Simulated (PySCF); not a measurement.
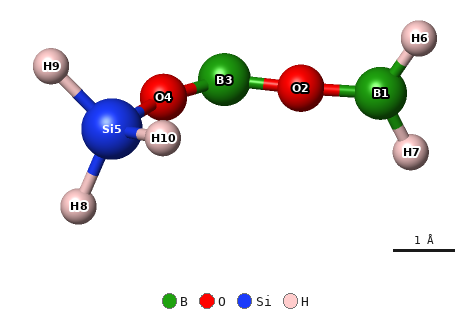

Fig. 1: The structure as given in the input (ball-and-stick view, seen at a tilt; atoms are numbered from 1 in the order of the input). Bond lengths as drawn: B–H 1.18 Å, B–O 1.28 to 1.32 Å, H–Si 1.46 Å and O–Si 1.62 Å.

## Run report: B₂SiH₅O₂, property calculation (part 1 of 2)

- system: B₂SiH₅O₂, multiplicity 2
- method: HF/cc-pVDZ, UHF (PySCF 2.14.0)

The geometry comes from this level: GFN2-xTB.

### Input (job.py)
```python
# BO[B]O[SiH3]
from pyscf import gto, scf

mol = gto.M(
    atom='''
B     -1.831490     1.621360     1.060070
O     -1.300930     0.505440     0.589830
B     -0.956270    -0.651770     0.152210
O      0.187480    -1.081910    -0.350210
Si     1.716200    -1.121810    -0.885880
H     -1.756300     1.845100     2.215220
H     -2.382580     2.347890     0.312400
H      1.600570    -1.114170    -2.342730
H      2.237330    -2.377180    -0.347230
H      2.486000     0.027040    -0.403680
''',
    basis='cc-pvdz',
    max_memory=1860,
    spin=1,
    verbose=4,
)

mf = scf.UHF(mol)
mf = mf.density_fit(auxbasis='cc-pvdz-jkfit')
mf.conv_tol = 1e-10
mf.kernel()
if not mf.converged:
    mf = mf.newton().run(mf.mo_coeff, mf.mo_occ)

e_final = mf.e_tot
print('Final energy', e_final)
mf.analyze()
quad = mf.quad_moment()
```

Command:
```bash
OMP_NUM_THREADS=1 python job.py
```

### The program's output
```
PySCF version 2.14.0

[INPUT] num. atoms = 10
[INPUT] num. electrons = 45
[INPUT] charge = 0
[INPUT] spin (= nelec alpha-beta = 2S) = 1
[INPUT] symmetry False subgroup None
[INPUT] Mole.unit = angstrom
[INPUT] Symbol           X                Y                Z      unit          X                Y                Z       unit  Magmom
[INPUT]  1 B     -1.831490000000   1.621360000000   1.060070000000 AA   -3.461014499880   3.063926349325   2.003241972868 Bohr   0.0
[INPUT]  2 O     -1.300930000000   0.505440000000   0.589830000000 AA   -2.458401407230   0.955143172400   1.114617160052 Bohr   0.0
[INPUT]  3 B     -0.956270000000  -0.651770000000   0.152210000000 AA   -1.807088401138  -1.231666796208   0.287635213420 Bohr   0.0
[INPUT]  4 O      0.187480000000  -1.081910000000  -0.350210000000 AA    0.354285853833  -2.044513591428  -0.661800986084 Bohr   0.0
[INPUT]  5 Si     1.716200000000  -1.121810000000  -0.885880000000 AA    3.243147974979  -2.119913663798  -1.674070579230 Bohr   0.0
[INPUT]  6 H     -1.756300000000   1.845100000000   2.215220000000 AA   -3.318925992574   3.486733672435   4.186159105659 Bohr   0.0
[INPUT]  7 H     -2.382580000000   2.347890000000   0.312400000000 AA   -4.502423669866   4.436869070605   0.590350441314 Bohr   0.0
[INPUT]  8 H      1.600570000000  -1.114170000000  -2.342730000000 AA    3.024638943195  -2.105476156207  -4.427118083802 Bohr   0.0
[INPUT]  9 H      2.237330000000  -2.377180000000  -0.347230000000 AA    4.227940950273  -4.492219148794  -0.656169602233 Bohr   0.0
[INPUT] 10 H      2.486000000000   0.027040000000  -0.403680000000 AA    4.697859145669   0.051098194408  -0.762844641964 Bohr   0.0

nuclear repulsion = 189.494916622972
number of shells = 40
number of NR pGTOs = 180
number of NR cGTOs = 99
basis = cc-pvdz
ecp = {}

******** <class 'pyscf.df.df_jk.DFUHF'> ********
method = DFUHF
initial guess = minao
damping factor = 0
level_shift factor = 0
DIIS = <class 'pyscf.scf.diis.CDIIS'>
diis_start_cycle = 1
diis_space = 8
diis_damp = 0
SCF conv_tol = 1e-10
SCF conv_tol_grad = None
SCF max_cycles = 50
direct_scf = False
number electrons alpha = 23  beta = 22
Set gradient conv threshold to 1e-05
******** <class 'pyscf.df.df.DF'> ********
auxbasis = cc-pvdz-jkfit
init E= -491.791302551701
  alpha nocc = 23  HOMO = -0.0920141681667248  LUMO = 0.0302080212532005
  beta  nocc = 22  HOMO = -0.339708179687941  LUMO = -0.0920141681667248

WARN: HOMO -0.0920141681667248 >= LUMO -0.0920141681667248

cycle= 1 E= -490.91626903898  delta_E= 0.875  |g|= 0.432  |ddm|= 1.98
  alpha nocc = 23  HOMO = -0.274224986481519  LUMO = 0.119697964960052
  beta  nocc = 22  HOMO = -0.430131717132409  LUMO = 0.0787903764278135
  HOMO = -0.274224986482  LUMO = 0.0787903764278  gap/eV = 9.60604
cycle= 2 E= -491.007345250256  delta_E= -0.0911  |g|= 0.225  |ddm|= 0.503
  alpha nocc = 23  HOMO = -0.295993141366769  LUMO = 0.12168241299812
  beta  nocc = 22  HOMO = -0.455622748771841  LUMO = 0.0887151231789245
  HOMO = -0.295993141367  LUMO = 0.0887151231789  gap/eV = 10.46845
cycle= 3 E= -491.029255574566  delta_E= -0.0219  |g|= 0.0573  |ddm|= 0.175
  alpha nocc = 23  HOMO = -0.302295140465965  LUMO = 0.131223361170384
  beta  nocc = 22  HOMO = -0.447326454624371  LUMO = 0.102858321492983
  HOMO = -0.302295140466  LUMO = 0.102858321493  gap/eV = 11.02479
cycle= 4 E= -491.032679329709  delta_E= -0.00342  |g|= 0.0143  |ddm|= 0.11
  alpha nocc = 23  HOMO = -0.308783026497626  LUMO = 0.130079893915778
  beta  nocc = 22  HOMO = -0.448669220216735  LUMO = 0.102367310239454
  HOMO = -0.308783026498  LUMO = 0.102367310239  gap/eV = 11.18797
cycle= 5 E= -491.03304751021  delta_E= -0.000368  |g|= 0.00645  |ddm|= 0.0452
  alpha nocc = 23  HOMO = -0.310026532747661  LUMO = 0.130112707225142
  beta  nocc = 22  HOMO = -0.449023054887439  LUMO = 0.10267276056352
  HOMO = -0.310026532748  LUMO = 0.102672760564  gap/eV = 11.23012
cycle= 6 E= -491.033099972775  delta_E= -5.25e-05  |g|= 0.00301  |ddm|= 0.0168
  alpha nocc = 23  HOMO = -0.310325048141883  LUMO = 0.130331072845719
  beta  nocc = 22  HOMO = -0.448649054575902  LUMO = 0.103190557190054
  HOMO = -0.310325048142  LUMO = 0.10319055719  gap/eV = 11.25233
cycle= 7 E= -491.033109745416  delta_E= -9.77e-06  |g|= 0.000849  |ddm|= 0.00766
  alpha nocc = 23  HOMO = -0.310439145903659  LUMO = 0.130353875566604
  beta  nocc = 22  HOMO = -0.448679572397791  LUMO = 0.103237476698435
  HOMO = -0.310439145904  LUMO = 0.103237476698  gap/eV = 11.25671
cycle= 8 E= -491.033110802233  delta_E= -1.06e-06  |g|= 0.000299  |ddm|= 0.00191
  alpha nocc = 23  HOMO = -0.310382699526274  LUMO = 0.130338847909198
  beta  nocc = 22  HOMO = -0.448730488118732  LUMO = 0.103226306959765
  HOMO = -0.310382699526  LUMO = 0.10322630696  gap/eV = 11.25487
cycle= 9 E= -491.033110960159  delta_E= -1.58e-07  |g|= 0.000137  |ddm|= 0.00066
  alpha nocc = 23  HOMO = -0.310387036491247  LUMO = 0.130341988215429
  beta  nocc = 22  HOMO = -0.448750048404105  LUMO = 0.103233440170419
  HOMO = -0.310387036491  LUMO = 0.10323344017  gap/eV = 11.25519
cycle= 10 E= -491.033110996685  delta_E= -3.65e-08  |g|= 5.8e-05  |ddm|= 0.000342
  alpha nocc = 23  HOMO = -0.310379860101555  LUMO = 0.130338848868893
  beta  nocc = 22  HOMO = -0.448767613084197  LUMO = 0.103232662219953
  HOMO = -0.310379860102  LUMO = 0.10323266222  gap/eV = 11.25497
cycle= 11 E= -491.033111003712  delta_E= -7.03e-09  |g|= 2.05e-05  |ddm|= 0.000154
  alpha nocc = 23  HOMO = -0.310379622109416  LUMO = 0.130339379755445
  beta  nocc = 22  HOMO = -0.448768535397631  LUMO = 0.103235588842987
  HOMO = -0.310379622109  LUMO = 0.103235588843  gap/eV = 11.25504
cycle= 12 E= -491.033111004546  delta_E= -8.34e-10  |g|= 7.28e-06  |ddm|= 4.99e-05
  alpha nocc = 23  HOMO = -0.310379505450781  LUMO = 0.130339375703159
  beta  nocc = 22  HOMO = -0.448768664522234  LUMO = 0.103236081333157
  HOMO = -0.310379505451  LUMO = 0.103236081333  gap/eV = 11.25505
cycle= 13 E= -491.033111004658  delta_E= -1.12e-10  |g|= 3.13e-06  |ddm|= 1.69e-05
  alpha nocc = 23  HOMO = -0.310379535171194  LUMO = 0.130339314299051
  beta  nocc = 22  HOMO = -0.44876867962596  LUMO = 0.103236480851788
  HOMO = -0.310379535171  LUMO = 0.103236480852  gap/eV = 11.25507
cycle= 14 E= -491.033111004679  delta_E= -2.08e-11  |g|= 1.52e-06  |ddm|= 7.41e-06
  alpha nocc = 23  HOMO = -0.3103795199125  LUMO = 0.130339378177625
  beta  nocc = 22  HOMO = -0.44876850385395  LUMO = 0.103236578364106
  HOMO = -0.310379519913  LUMO = 0.103236578364  gap/eV = 11.25507
```

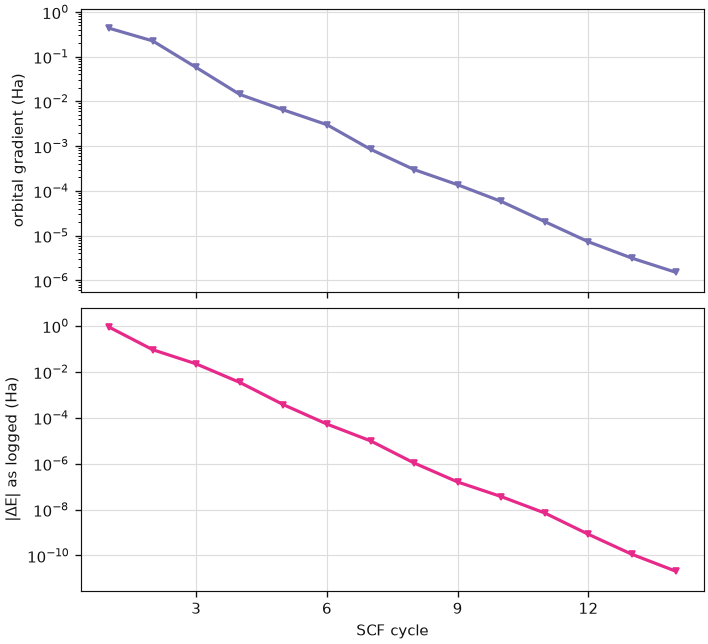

Fig. 2: Convergence of the self-consistent field: orbital gradient and size of the energy change against the SCF cycle. The residual falls at every step.

```
Extra cycle  E= -491.033111004681  delta_E= -1.71e-12  |g|= 9.85e-07  |ddm|= 1.95e-06
converged SCF energy = -491.033111004681  <S^2> = 0.75366409  2S+1 = 2.0036607
Final energy -491.03311100468056
**** SCF Summaries ****
Total Energy =                        -491.033111004680563
Nuclear Repulsion Energy =             189.494916622972283
One-electron Energy =                -1053.044584480235699
Two-electron Energy =                  372.516556852582823
Two-electron Coulomb Energy =          419.207509946835557
DFT Exchange-Correlation Energy =      -46.690953094252734
HOMO-LUMO gap [eV] =                    11.255067314290987
**** MO energy ****
                             alpha | beta                alpha | beta
MO #1   energy= -68.8201041982687  | -68.8199289174373  occ= 1 | 1
MO #2   energy= -20.592019799979   | -20.5903166937576  occ= 1 | 1
MO #3   energy= -20.5679772449991  | -20.564592157544   occ= 1 | 1
MO #4   energy= -7.68299598951078  | -7.6633086768852   occ= 1 | 1
MO #5   energy= -7.64883796609694  | -7.64816799233467  occ= 1 | 1
MO #6   energy= -6.16622031357261  | -6.16594937302507  occ= 1 | 1
MO #7   energy= -4.27432428273375  | -4.27368915601     occ= 1 | 1
MO #8   energy= -4.27172276982117  | -4.27160936453367  occ= 1 | 1
MO #9   energy= -4.27165285679005  | -4.27150317240438  occ= 1 | 1
MO #10  energy= -1.42480491696204  | -1.41726265972324  occ= 1 | 1
MO #11  energy= -1.3751294446802   | -1.36591720175586  occ= 1 | 1
MO #12  energy= -0.882802021345273 | -0.869287119038941 occ= 1 | 1
MO #13  energy= -0.818722655105024 | -0.807714642903214 occ= 1 | 1
MO #14  energy= -0.65274680801719  | -0.648528665382372 occ= 1 | 1
MO #15  energy= -0.646612550484406 | -0.645793317415558 occ= 1 | 1
MO #16  energy= -0.638568332018468 | -0.619748989696946 occ= 1 | 1
MO #17  energy= -0.621411759252041 | -0.606764701370704 occ= 1 | 1
MO #18  energy= -0.583000364069039 | -0.584018887288254 occ= 1 | 1
MO #19  energy= -0.567155428031472 | -0.558723769473691 occ= 1 | 1
MO #20  energy= -0.479862795839568 | -0.478485929355545 occ= 1 | 1
MO #21  energy= -0.47637103924208  | -0.471049022904891 occ= 1 | 1
MO #22  energy= -0.446909410376798 | -0.44876850385395  occ= 1 | 1
MO #23  energy= -0.3103795199125   | 0.103236578364106  occ= 1 | 0
MO #24  energy= 0.113217377620911  | 0.130339378177625  occ= 0 | 0
MO #25  energy= 0.141890455919591  | 0.168687022106355  occ= 0 | 0
MO #26  energy= 0.162793089281828  | 0.195079253802648  occ= 0 | 0
MO #27  energy= 0.1975979525331    | 0.202752535696913  occ= 0 | 0
MO #28  energy= 0.205801852005603  | 0.211484628922841  occ= 0 | 0
MO #29  energy= 0.234845896508521  | 0.236803704929168  occ= 0 | 0
MO #30  energy= 0.244620637303345  | 0.251537968461467  occ= 0 | 0
MO #31  energy= 0.276906884936126  | 0.279984689703699  occ= 0 | 0
MO #32  energy= 0.319976521466248  | 0.331501087844967  occ= 0 | 0
MO #33  energy= 0.326690995225546  | 0.340563975570551  occ= 0 | 0
MO #34  energy= 0.338326050003956  | 0.343474512477347  occ= 0 | 0
MO #35  energy= 0.396785449545107  | 0.398417437261114  occ= 0 | 0
MO #36  energy= 0.406047242546551  | 0.410237274814312  occ= 0 | 0
MO #37  energy= 0.408771171777352  | 0.415343274441574  occ= 0 | 0
MO #38  energy= 0.428238577478918  | 0.481672836816691  occ= 0 | 0
MO #39  energy= 0.493968248194662  | 0.501707602592062  occ= 0 | 0
MO #40  energy= 0.495738675202719  | 0.504626494423152  occ= 0 | 0
MO #41  energy= 0.521516448533377  | 0.530858440486926  occ= 0 | 0
MO #42  energy= 0.534204871843552  | 0.540179925156746  occ= 0 | 0
MO #43  energy= 0.543069835694263  | 0.555809098863607  occ= 0 | 0
MO #44  energy= 0.583588173173539  | 0.612310738267667  occ= 0 | 0
MO #45  energy= 0.610502898989068  | 0.616010719505911  occ= 0 | 0
MO #46  energy= 0.617119834509152  | 0.631164403205078  occ= 0 | 0
MO #47  energy= 0.626850604706546  | 0.637032912954765  occ= 0 | 0
MO #48  energy= 0.658860215666561  | 0.66984857334726   occ= 0 | 0
MO #49  energy= 0.700450406325751  | 0.711386260296555  occ= 0 | 0
MO #50  energy= 0.813539959675271  | 0.816164086677226  occ= 0 | 0
MO #51  energy= 0.814266391010924  | 0.827483818167931  occ= 0 | 0
MO #52  energy= 0.838351689852806  | 0.841553073398365  occ= 0 | 0
MO #53  energy= 0.844780394596689  | 0.871110729606095  occ= 0 | 0
MO #54  energy= 0.922099852919349  | 0.940121867881233  occ= 0 | 0
MO #55  energy= 0.960769859171924  | 0.997514449412502  occ= 0 | 0
MO #56  energy= 0.964009823411287  | 1.00463615198386   occ= 0 | 0
MO #57  energy= 1.06999156196662   | 1.07675855497013   occ= 0 | 0
MO #58  energy= 1.11829459097876   | 1.11940842847126   occ= 0 | 0
MO #59  energy= 1.13133339980818   | 1.13559714702906   occ= 0 | 0
MO #60  energy= 1.15345190973898   | 1.16651033313184   occ= 0 | 0
MO #61  energy= 1.19571784349549   | 1.20906314158089   occ= 0 | 0
MO #62  energy= 1.25284522465923   | 1.25660343276531   occ= 0 | 0
MO #63  energy= 1.34738417481222   | 1.35407803147111   occ= 0 | 0
MO #64  energy= 1.41898925410224   | 1.42640075534443   occ= 0 | 0
MO #65  energy= 1.44844625763587   | 1.45033410591374   occ= 0 | 0
MO #66  energy= 1.45350092498748   | 1.45403874746032   occ= 0 | 0
MO #67  energy= 1.47102809274371   | 1.47112653529534   occ= 0 | 0
MO #68  energy= 1.51299730255933   | 1.51376986243527   occ= 0 | 0
MO #69  energy= 1.51874178768459   | 1.52383583547226   occ= 0 | 0
MO #70  energy= 1.60777105585215   | 1.61665859816501   occ= 0 | 0
MO #71  energy= 1.68774332719113   | 1.69142821711586   occ= 0 | 0
MO #72  energy= 1.70099562367776   | 1.7042751665927    occ= 0 | 0
MO #73  energy= 1.73096124314982   | 1.73571162016911   occ= 0 | 0
MO #74  energy= 1.77256184749808   | 1.77804708991879   occ= 0 | 0
MO #75  energy= 1.84960231929805   | 1.85018310275242   occ= 0 | 0
```

Timing: the PySCF run behind this (10 atoms in its input) took 3.3 s of wall time on one thread of Arm Neoverse V1. The host was shared, so the time is rough.
